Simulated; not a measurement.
**CaTiO3 (model cell, started as cubic perovskite with Ti in the octahedra): a soft mode frozen in**

Aim: this structure of CaTiO3 (model cell, started as cubic perovskite with Ti in the octahedra) is to be tested for unstable modes, and one is followed downhill.

Main program and level: unnamed code; DFT LDA, scalar-relativistic, plane waves, PAW; PAW set soft_1.

### 1. The starting structure

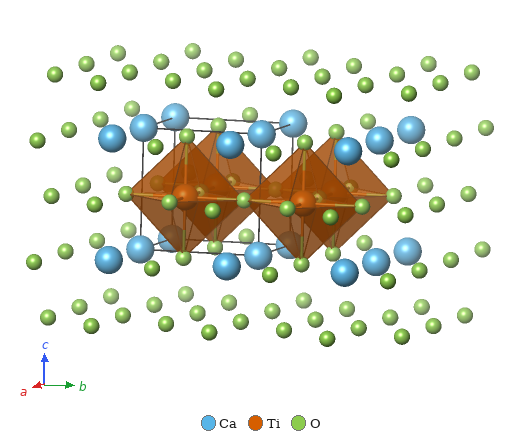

Start, viewed slightly off an axis; calcium blue, titanium orange, oxygen green. 2×2×1 cells are drawn. Some periodic images of atoms are drawn too.

Coordinates:

```cif
data_structure
_symmetry_space_group_name_H-M 'P 1'
_symmetry_Int_Tables_number 1
_cell_length_a 3.8044
_cell_length_b 3.8044
_cell_length_c 3.8044
_cell_angle_alpha 90.000
_cell_angle_beta 90.000
_cell_angle_gamma 90.000
_cell_volume 55.06
loop_
_atom_site_label
_atom_site_type_symbol
_atom_site_fract_x
_atom_site_fract_y
_atom_site_fract_z
_atom_site_occupancy
Ca1 Ca 0.00000 0.00000 0.00000 1
Ti2 Ti 0.50000 0.50000 0.50000 1
O3 O 0.50000 0.50000 0.00000 1
O4 O 0.50000 0.00000 0.50000 1
O5 O 0.00000 0.50000 0.50000 1
```

### 2. Response at finite wavevector

The cell comes from relaxations at this level that are not shown. Stability and thermal properties need the whole zone. Linear response on a 4×4×4 q mesh gives force constants as far as a supercell of that size would, and the tensors from the zone-centre run are typed in so that the long-range dipole term is interpolated apart.

input.yaml reads:

```yaml
crystal:
  lattice:
    - [3.8043919271, 0.0, 0.0]
    - [0.0, 3.8043919271, 0.0]
    - [0.0, 0.0, 3.8043919271]
  atoms:
    - { symbol: Ca, position: [0.0, 0.0, 0.0] }
    - { symbol: Ti, position: [0.5, 0.5, 0.5] }
    - { symbol: O, position: [0.5, 0.5, 0.0] }
    - { symbol: O, position: [0.5, 0.0, 0.5] }
    - { symbol: O, position: [0.0, 0.5, 0.5] }
kpoints:
  mp_grid: { grid: [8, 8, 8] }
hamiltonian:
  xc: lda
  pseudopotentials: { kind: paw, paw: { folder: soft_1 }, xc_functional: pbe }
scf:
  occupations: { method: fixed }
output:
  eigenvalues: true
phonons:
  method: dfpt
  qmesh: [4, 4, 4]
  temperatures: { t_max: 1000, t_step: 50 }
  qpath:
    path:
      - [[0.0, 0.0, 0.0], [0.0, 0.5, 0.0], [0.5, 0.5, 0.0], [0.0, 0.0, 0.0], [0.5, 0.5, 0.5], [0.0, 0.5, 0.0]]
      - [[0.5, 0.5, 0.5], [0.5, 0.5, 0.0]]
    npoints: 10
  non_analytic_term:
    high_frequency_dielectric_tensor: [[6.2836, 0.0, 0.0], [0.0, 6.2836, 0.0], [0.0, 0.0, 6.2836]]
    born_effective_charges:
      - { species: Ca, tensor: [[2.5814, 0.0, 0.0], [0.0, 2.5814, 0.0], [0.0, 0.0, 2.5814]] }
      - { species: Ti, tensor: [[7.278, 0.0, 0.0], [0.0, 7.278, 0.0], [0.0, 0.0, 7.278]] }
      - { species: O, tensor: [[-2.0488, 0.0, 0.0], [0.0, -2.0488, 0.0], [0.0, 0.0, -5.7617]] }
      - { species: O, tensor: [[-2.0488, 0.0, 0.0], [0.0, -5.7617, 0.0], [0.0, 0.0, -2.0488]] }
      - { species: O, tensor: [[-5.7617, 0.0, 0.0], [0.0, -2.0488, 0.0], [0.0, 0.0, -2.0488]] }
    source: "zone-centre run at this cell"
```

Launch:

```bash
$ dft run input.yaml --threads 4 --pin off --max-ram 16384MiB --backend cpu --events-out ev --progress --plain --runs-dir out
```

Numbers of over 12 decimals in the logs are rounded to 6 here.

Output:

```text
Engine: dft, x86_64-unknown-linux-gnu
Pseudopotentials: kind: paw
Pseudopotential: Ca, paw, valence charge 10, recommended cutoff 420 eV (normal), soft_1/Ca.paw
Pseudopotential: Ti, paw, valence charge 12, recommended cutoff 420 eV (normal), soft_1/Ti.paw
Pseudopotential: O, paw, valence charge 6, recommended cutoff 420 eV (normal), soft_1/O.paw
Functional definition: SPW92
  exchange = slater_x
  correlation = pw_c
Crystal: 5 atoms, lattice volume = 55.062 Å³
Basis set: ecut = 420 eV, 1045 PW (Γ), exchange–correlation on 54×54×54 points (8 copies of the dense FFT grid, shifted against one another)
Bands: 25, of which v1, the nominal top of the filled ones, is band 20 counted from 1 (19 counted from 0)
Symmetry: 48 space group operations
k-points: 35 of 512
Non-local potential: Ca, projectors of the file, l = 0: 3, l = 1: 2, l = 2: 2
Non-local potential: Ti, projectors of the file, l = 0: 3, l = 1: 2, l = 2: 3, l = 3: 1
Non-local potential: O, projectors of the file, l = 0: 2, l = 1: 2, l = 2: 1
PAW form: soft (Blöchl's): semilocal exchange-correlation on the pseudo side does not see the compensation charge
PAW frozen core: Ca, regenerated for the run's functional, and the local potential with it (the file was generated under x = pbe(κ = 0.804, μ = 0.219515), c = pbe(β = 0.066725))
PAW frozen core: Ti, regenerated for the run's functional, and the local potential with it (the file was generated under x = pbe(κ = 0.804, μ = 0.219515), c = pbe(β = 0.066725))
PAW frozen core: O, regenerated for the run's functional, and the local potential with it (the file was generated under x = pbe(κ = 0.804, μ = 0.219515), c = pbe(β = 0.066725))
PAW one-centre angular grid: Ca, 110 points (default); XC on 64 Gauss nodes
PAW one-centre angular grid: Ti, 590 points (default); XC on 64 Gauss nodes
PAW one-centre angular grid: O, 110 points (default); XC on 64 Gauss nodes
Initial density: superposition of atomic densities (chi_scale 0.1, normalization cell, long waves kept (reshape's long-wave potential 0.00 eV rms))
Initial wavefunctions: pseudopotential atomic-orbital guess
Functional: x = slater, c = lda
SCF iter   1: F=—  HF=-5897.709181 eV  |F-HF|=—  |Δ(HF+E_count)|=         —  Δρ=5.63e-2  dr2=1.43e0  ethr=3.10e-3  ⟨swp⟩=4.7  Hψ=3507  notcnv=0  defer=54
preconditioner: auto → Resta (q_TF=auto, 2.587 Å⁻¹)  ε∞=5.1  [insulator: Δε(μ)=1.838 eV  Ē_g=13.564 eV  n_scr=18 (ndim 8)  ℏωp=27.4 eV  f_vac=0.000  ε∞_Penn≈5.1]
SCF iter   2: F=—  HF=-5897.389362 eV  |F-HF|=—  |Δ(HF+E_count)|=   3.20e-1  Δρ=2.76e-2  dr2=3.66e-1  ethr=3.10e-3  ⟨swp⟩=2.3  Hψ=1786  notcnv=0  defer=67
SCF iter   3: F=—  HF=-5897.331494 eV  |F-HF|=—  |Δ(HF+E_count)|=   5.79e-2  Δρ=1.29e-2  dr2=6.88e-2  ethr=9.15e-4  ⟨swp⟩=2.8  Hψ=1933  notcnv=0  defer=81
SCF iter   4: F=—  HF=-5897.322332 eV  |F-HF|=—  |Δ(HF+E_count)|=   9.16e-3  Δρ=6.20e-3  dr2=1.90e-2  ethr=1.72e-4  ⟨swp⟩=2.8  Hψ=1420  notcnv=0  defer=86
SCF iter   5: F=—  HF=-5897.319412 eV  |F-HF|=—  |Δ(HF+E_count)|=   2.92e-3  Δρ=1.76e-3  dr2=1.42e-3  ethr=4.76e-5  ⟨swp⟩=2.7  Hψ=1256  notcnv=0  defer=95
SCF iter   6: F=—  HF=-5897.319327 eV  |F-HF|=—  |Δ(HF+E_count)|=   8.57e-5  Δρ=3.82e-4  dr2=6.84e-5  ethr=3.55e-6  ⟨swp⟩=2.1  Hψ=1242  notcnv=0  defer=97
SCF iter   7: F=—  HF=-5897.319339 eV  |F-HF|=—  |Δ(HF+E_count)|=   1.21e-5  Δρ=5.79e-5  dr2=1.71e-6  ethr=1.71e-7  ⟨swp⟩=2.3  Hψ=1395  notcnv=0  defer=66
SCF iter   8: F=—  HF=-5897.319335 eV  |F-HF|=—  |Δ(HF+E_count)|=   3.33e-6  Δρ=6.47e-6  dr2=1.85e-8  ethr=4.29e-9  ⟨swp⟩=2.8  Hψ=1637  notcnv=0  defer=59
SCF iter   9: F=—  HF=-5897.319335 eV  |F-HF|=—  |Δ(HF+E_count)|=   5.31e-9  Δρ=1.09e-6  dr2=5.55e-10  ethr=4.62e-11  ⟨swp⟩=2.5  Hψ=1472  notcnv=0  defer=59
SCF iter  10: F=—  HF=-5897.319335 eV  |F-HF|=—  |Δ(HF+E_count)|=  7.64e-11  Δρ=2.09e-7  dr2=1.25e-11  ethr=1.39e-12  ⟨swp⟩=2.0  Hψ=1250  notcnv=0  defer=59
SCF iter  11: F=-5897.319335 eV  HF=-5897.319335 eV  |F-HF|=0.00e0  |Δ(HF+E_count)|=  1.82e-12  Δρ=2.21e-8  dr2=4.35e-13  ethr=1.00e-12  ⟨swp⟩=10.9  Hψ=4939  notcnv=0
SCF 1 converged in 11 iterations: F = -5897.319335 eV  dr2 = 4.35e-13
  greatest PAW one-centre occupation: 0.998 electrons in one spin orbital (limit 2), on the Ti atom at site 1 (counted from 0), in its partial waves of l = 0
NSCF: frozen V_eff on 35 k-points
NSCF: frozen V_eff on 125 k-points
DFPT response loops at q = (0, 0, 0) (fractional): preconditioner auto → none (the input reference at scf.mixing.eps_inf says where Resta's filter doesn't serve); β = 0.50; Broyden in place of MSR1
NSCF: frozen V_eff on 400 k-points
DFPT response loops at q = (0, 0, 0.25) (fractional): preconditioner auto → Resta (q_TF=auto, 2.587 Å⁻¹)  ε∞=5.6 (no band partly filled); β = 1.00, the filter's whole step (`scf.mixing.beta` (0.50) is not read by the response loops at its default; to damp them type it under 1.00, their step now; it binds the ground state too); Broyden in place of MSR1
NSCF: frozen V_eff on 250 k-points
DFPT response loops at q = (0, 0, -0.5) (fractional): mixed as the last ones told, above
NSCF: frozen V_eff on 640 k-points
DFPT response loops at q = (0, 0.25, 0.25) (fractional): mixed as the last ones told, above
NSCF: frozen V_eff on 400 k-points
DFPT response loops at q = (0, 0.25, -0.5) (fractional): mixed as the last ones told, above
NSCF: frozen V_eff on 250 k-points
DFPT response loops at q = (0, -0.5, -0.5) (fractional): mixed as the last ones told, above
NSCF: frozen V_eff on 1024 k-points
DFPT response loops at q = (0.25, 0.25, 0.25) (fractional): mixed as the last ones told, above
NSCF: frozen V_eff on 640 k-points
DFPT response loops at q = (0.25, 0.25, -0.5) (fractional): mixed as the last ones told, above
NSCF: frozen V_eff on 400 k-points
DFPT response loops at q = (0.25, -0.5, -0.5) (fractional): mixed as the last ones told, above
NSCF: frozen V_eff on 250 k-points
DFPT response loops at q = (-0.5, -0.5, -0.5) (fractional): mixed as the last ones told, above
SCF converged after 11 iterations
Free energy (F): -5897.319335 eV
Harris-Foulkes:  -5897.319335 eV  (|F-HF|=0.00e0)
Internal energy: -5897.319335 eV  (E = F + TS)
E sigma→0 (E₀):  -5897.319335 eV
Fermi energy:    9.538776 eV
--- Per-component energies (eV) ---
  E_band       = -265.887298
  E_kinetic    = 1040.391527
  E_local      = -2458.688054  (includes V_loc(G=0)·N_el)
  E_nonlocal   = 318.126515
  E_hartree    = 895.983736
  E_xc         = -456.045077
  E_vxc        = -579.125250  (∫ρ·V_xc dr)
  E_paw        = -2270.226802  (= ΣΔE_a)
  E_vpaw       = -378.561860  (= ΣTr[D̂ρ^β])
  E_aug_tail   = 0.002372  (compensation charges beyond the density's cutoff)
  E_ewald      = -2967.763434
  E_core_change = 0.899881  (= ΣΔE_core)
  E_smearing   = -0.000000  (= −TS)
  E_closure    = -0.000000  (closes the sum)
  Σ components = -5897.319335   (vs F -5897.319335, Δ=0.00e0)
--- Band table (eV; the first three rows and the last of 35) ---
  k-point 0: bands = [... 16 lower, 8.2577, 9.1219, 9.1219, 9.1219, 11.4245, 11.4245, 11.4245, 14.0640, ... 1 higher]
  k-point 1: bands = [... 16 lower, 8.1034, 8.5770, 9.0264, 9.0264, 11.4557, 11.8323, 11.8323, 14.2555, ... 1 higher]
  k-point 2: bands = [... 16 lower, 7.5827, 7.7706, 8.9087, 8.9087, 11.5337, 12.6522, 12.6522, 14.4287, ... 1 higher]
  k-point 34: bands = [... 16 lower, 5.0008, 9.5388, 9.5388, 9.5388, 14.3907, 14.3907, 14.3907, 15.3618, ... 1 higher]
--- Phonons (Γ-DFPT): 4 representative perturbations + reference (Σ response iterations 12) ---
  ASR residual: 1.626e-5 → 0.000e0 eV/Å²; symmetrization residual: 4.369e-6 eV/Å²
  ASR residual per site (eV/Å²): 2.24e-6 3.47e-6 1.63e-5 1.63e-5 1.63e-5
  Γ frequencies (cm⁻¹): -146.79 -146.79 -146.79 0.00 0.00 0.00 131.11 131.11 131.11 185.25 185.25 185.25 614.82 614.82 614.82
--- Phonons (arbitrary-q DFPT): 10 irreducible q on the 4×4×4 mesh ---
  q = [0.0000, 0.0000, 0.0000] (star 1, of the zone-centre solve; hermiticity 4.94e-7, symmetrization 3.79e-13): -146.79 -146.79 -146.79 -0.00 0.00 0.00 131.11 131.11 131.11 185.25 185.25 185.25 614.82 614.82 614.82
  q = [0.0000, 0.0000, 0.2500] (star 6, 9 solved perturbations in 1560 linear systems a pass and spin channel, the states on 200 of 512 k-point pairs; hermiticity 2.49e-7, symmetrization 5.79e-14): -100.45 -100.45 71.00 71.00 159.38 162.13 162.13 174.42 220.01 221.56 221.56 477.58 606.06 606.06 854.60
  q = [0.0000, 0.0000, -0.5000] (star 3, 9 solved perturbations in 975 linear systems a pass and spin channel, the states on 125 of 512 k-point pairs; hermiticity 1.27e-7, symmetrization 2.63e-13): 39.07 39.07 73.20 73.20 139.87 139.87 202.56 204.37 269.55 284.77 284.77 538.64 595.87 595.87 838.57
  q = [0.0000, 0.2500, 0.2500] (star 12, 9 solved perturbations in 2460 linear systems a pass and spin channel, the states on 320 of 512 k-point pairs; hermiticity 2.96e-7, symmetrization 2.59e-14): -108.23 -48.60 23.13 101.99 135.56 182.27 207.01 207.63 225.16 322.17 373.25 474.71 597.14 622.05 875.28
  q = [0.0000, 0.2500, -0.5000] (star 12, 15 solved perturbations on 200 of 512 k-point pairs; hermiticity 1.37e-7, symmetrization 6.05e-15): -117.20 45.89 60.47 60.60 134.27 194.88 210.35 240.83 282.65 389.82 394.48 525.86 586.75 614.76 870.44
  q = [0.0000, -0.5000, -0.5000] (star 3, 9 solved perturbations in 975 linear systems a pass and spin channel, the states on 125 of 512 k-point pairs; hermiticity 1.15e-7, symmetrization 3.87e-14): -209.26 -28.14 -28.14 76.69 134.96 236.81 236.81 280.38 280.38 443.09 505.46 505.46 576.08 607.05 882.65
  q = [0.2500, 0.2500, 0.2500] (star 8, 4 solved perturbations in 1376 linear systems a pass and spin channel, the states on 512 of 512 k-point pairs; hermiticity 1.84e-7, symmetrization 1.87e-13): -96.12 -94.82 -94.82 72.63 72.63 91.31 304.62 308.11 308.11 372.24 372.24 470.71 610.27 610.27 894.76
  q = [0.2500, 0.2500, -0.5000] (star 12, 9 solved perturbations in 2460 linear systems a pass and spin channel, the states on 320 of 512 k-point pairs; hermiticity 1.34e-7, symmetrization 3.19e-14): -137.82 -101.74 -81.90 67.70 72.47 98.24 304.35 322.23 381.74 385.74 410.91 511.13 597.49 604.69 895.37
  q = [0.2500, -0.5000, -0.5000] (star 6, 9 solved perturbations in 1560 linear systems a pass and spin channel, the states on 200 of 512 k-point pairs; hermiticity 1.58e-7, symmetrization 1.86e-14): -215.18 -124.36 -124.36 86.71 86.71 88.60 326.35 376.87 376.87 436.03 487.95 487.95 587.63 593.14 905.77
  q = [-0.5000, -0.5000, -0.5000] (star 1, 4 solved perturbations in 350 linear systems a pass and spin channel, the states on 125 of 512 k-point pairs; hermiticity 7.19e-8, symmetrization 3.10e-13): -221.15 -221.15 -221.15 95.35 95.35 95.35 428.94 428.94 428.94 458.18 458.18 458.18 577.70 577.70 918.26
  sum rule: each row above includes the acoustic sum rule's correction from the zone centre's row sums; it moved no ω² by more than (0.53 cm⁻¹)²
  mesh force constants: q→R imaginary residual 1.33e-18; ASR residual 1.626e-5 → 0.000e0 eV/Å²; symmetrization residual 2.487e-14 eV/Å²
  interpolated dispersion: 63 rows × 15 modes
  density of states and harmonic sums: on the 16×16×16 q-mesh, interpolated from the force constants of a 4×4×4 supercell (with the dipole–dipole term of supplied tensors)
  largest difference from the sums on the solved wave vectors: F 6.71e-3 eV, S 1.09e-5 and C_V 6.04e-6 eV/K
  zero-point energy: 0.279683 eV/cell   skipped modes (ω ≤ 0): 364, of them read as no rigid motion or as one in doubt: 361 (2.197e0 modes/cell left out, lowest -221.15 cm⁻¹)   left out of the sums: 1.46e-1 of the cell's modes: C_V's classical limit lies that fraction below 3 k_B per atom; for a crystal, a wire or a layer, F and S can be off by more, and a phonons.interpolated_qmesh denser along its periods is the remedy for the sampling
```

Elapsed: 2.9 min, on 4 threads of AMD EPYC 9R45, shared host; peak memory 2 GiB; 11 min of CPU time.

This step gave:

```
gap on the k-mesh                                       : 1.886 eV
volume per atom                                         : 11.01 Å³
sum-rule residual before enforcement                    : 1.63e-5 eV/Å²
lowest frequency on the path                            : -221.1 cm⁻¹
point group                                             : m-3m
highest frequency on the path or at a solved wavevector : 918.3 cm⁻¹
highest optical mode at the zone centre (no LO-TO term) : 614.8 cm⁻¹
lowest optical zone-centre mode                         : -146.8 cm⁻¹
lowest mode on the q mesh (acoustic modes at Γ apart)   : -221.2 cm⁻¹
```

Frequencies (cm⁻¹) solved at each irreducible wavevector; negative means imaginary. Frequencies by wavevector, by row:

```
q in reciprocal lattice units  star  mode 1  mode 2  mode 3  mode 4  mode 13  mode 14  mode 15
                        0 0 0     1  -146.8  -146.8  -146.8       0    614.8    614.8    614.8
                     0 0 0.25     6  -100.5  -100.5      71      71    606.1    606.1    854.6
                     0 0 -0.5     3    39.1    39.1    73.2    73.2    595.9    595.9    838.6
                  0 0.25 0.25    12  -108.2   -48.6    23.1     102    597.1      622    875.3
                  0 0.25 -0.5    12  -117.2    45.9    60.5    60.6    586.8    614.8    870.4
                  0 -0.5 -0.5     3  -209.3   -28.1   -28.1    76.7    576.1      607    882.6
               0.25 0.25 0.25     8   -96.1   -94.8   -94.8    72.6    610.3    610.3    894.8
               0.25 0.25 -0.5    12  -137.8  -101.7   -81.9    67.7    597.5    604.7    895.4
               0.25 -0.5 -0.5     6  -215.2  -124.4  -124.4    86.7    587.6    593.1    905.8
               -0.5 -0.5 -0.5     1  -221.2  -221.2  -221.2    95.3    577.7    577.7    918.3
```

Interpolated from a 4×4×4 q mesh, with the LO-TO term (at Γ the limit along the path; where Γ stands inside the path, tables give the limit on arrival). Phonon branches along the path, in cm⁻¹:

```
    point  branch 1  branch 2  branch 3  branch 4  branch 12  branch 13  branch 14  branch 15
        Γ      -147      -147         0         0        430        615        615        859
        X        39        39        73        73        539        596        596        839
        M      -209       -28       -28        77        506        576        607        883
        Γ      -147      -147         0         0        430        615        615        859
        R      -221      -221      -221        95        458        578        578        918
        X        39        39        73        73        539        596        596        839
jump to R      -221      -221      -221        95        458        578        578        918
        M      -209       -28       -28        77        506        576        607        883
```

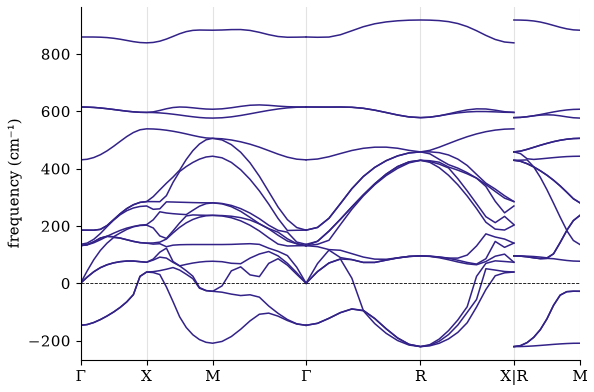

Phonon branches along the path.

Symmetry leaves 10 wavevectors to solve. The lowest mode among them, the acoustic zeros apart, lies at q = (-0.5, -0.5, -0.5) and is imaginary, 221.2i cm⁻¹, so the energy falls along it.

### 3. The mode frozen in, largest atomic shift 0 Å

The mode followed lies at q = (-0.5, -0.5, -0.5) with frequency 221.1i cm⁻¹ and is 3-fold degenerate, the softest among the wavevectors solved. At small amplitude the distorted cell has space group no. 140 by a symmetry search on the positions. The undistorted cell that holds it gives the zero of energy on the same k mesh.

System of this step: CaTiO3 (model cell, started as cubic perovskite with Ti in the octahedra). It takes space group Pm-3m (No. 221, cubic). Conventional cell: a = 3.804 Å, b = 3.804 Å, c = 3.804 Å, α = 90.00°, β = 90.00°, γ = 90.00°. Ca has 12 O at 2.69 Å nearest. Nearest to Ti lie 6 O at 1.90 Å. Nearest to O lie 2 Ti at 1.90 Å and 4 Ca at 2.69 Å. Farther neighbours and most contacts between anions are not listed.

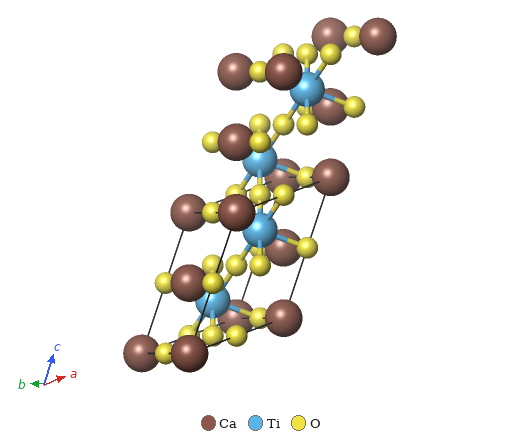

The cell of this step (calcium brown, titanium blue, oxygen yellow). 1×1×2 cells are drawn. Some periodic images of atoms are drawn too.

input.yaml reads:

```yaml
crystal:
  lattice:
    - [3.8043919271, 3.8043919271, 0.0]
    - [3.8043919271, 0.0, 3.8043919271]
    - [3.8043919271, 0.0, -3.8043919271]
  atoms:
    - { symbol: Ca, position: [0.0, 0.0, 0.0] }
    - { symbol: Ca, position: [0.0, 0.5, 0.5] }
    - { symbol: Ti, position: [0.5, 0.25, 0.75] }
    - { symbol: Ti, position: [0.5, 0.75, 0.25] }
    - { symbol: O, position: [0.5, 0.0, 0.0] }
    - { symbol: O, position: [0.5, 0.5, 0.5] }
    - { symbol: O, position: [0.0, 0.5, 0.0] }
    - { symbol: O, position: [0.0, 0.0, 0.5] }
    - { symbol: O, position: [0.5, 0.0, 0.5] }
    - { symbol: O, position: [0.5, 0.5, 0.0] }
kpoints:
  mp_grid: { grid: [8, 8, 8] }
hamiltonian:
  xc: lda
  pseudopotentials: { kind: paw, paw: { folder: soft_1 }, xc_functional: pbe }
scf:
  occupations: { method: gaussian, width: 0.02 }
output:
  forces: true
  stress: true
  eigenvalues: true
```

Output:

```text
[...]
Crystal: 10 atoms, lattice volume = 110.125 Å³
Basis set: ecut = 420 eV, 2109 PW (Γ)
Bands: 50, of which v1, the nominal top of the filled ones, is band 40 counted from 1 (39 counted from 0)
Symmetry: 96 space group operations
[...]
k-points: 29 of 512
[...]
k-point 0: bands = [... 36 lower, 9.1218, 9.5387, 9.5387, 9.5387, 11.4246, 11.4246, 11.4246, 14.0640, ... 5 higher]
  k-point 1: bands = [... 36 lower, 8.9592, 9.4077, 9.4077, 9.4836, 11.6062, 11.6565, 11.6565, 14.2467, ... 5 higher]
  k-point 2: bands = [... 36 lower, 8.6392, 9.0873, 9.0873, 9.3301, 12.0288, 12.1377, 12.1377, 13.9716, ... 5 higher]
  k-point 28: bands = [... 36 lower, 8.2143, 8.2143, 8.7919, 8.7919, 12.7450, 12.7450, 13.6693, 13.6693, ... 5 higher]
[key lines of the parts left out:]
SCF converged after 8 iterations
Free energy (F): -11794.638635 eV
Fermi energy:    10.481654 eV
P = ⅓ Tr σ = -0.0036 GPa (-0.036 kbar)
```

It took 1 s on 4 threads; peak memory 0.56 GiB; 3.7 s of CPU time.

Numbers from this step:

```
pressure                         : -0.003631 GPa
energy from the undistorted cell : 0 meV/atom
```

At this level the gap is 1.89 eV on the k-mesh of the self-consistent run, which can miss the band edges.

(Continued in part 2 of 3.)

[Logs are printed without paths, hosts, clocks, repeated set-up lines and the standing remarks that a program may print on its own settings, such as how far it seeks lower states.]

[Hosts, paths, dates, database ids (printed as entryN), source tags and the programs' standing remarks are cut or masked in the printed files.]
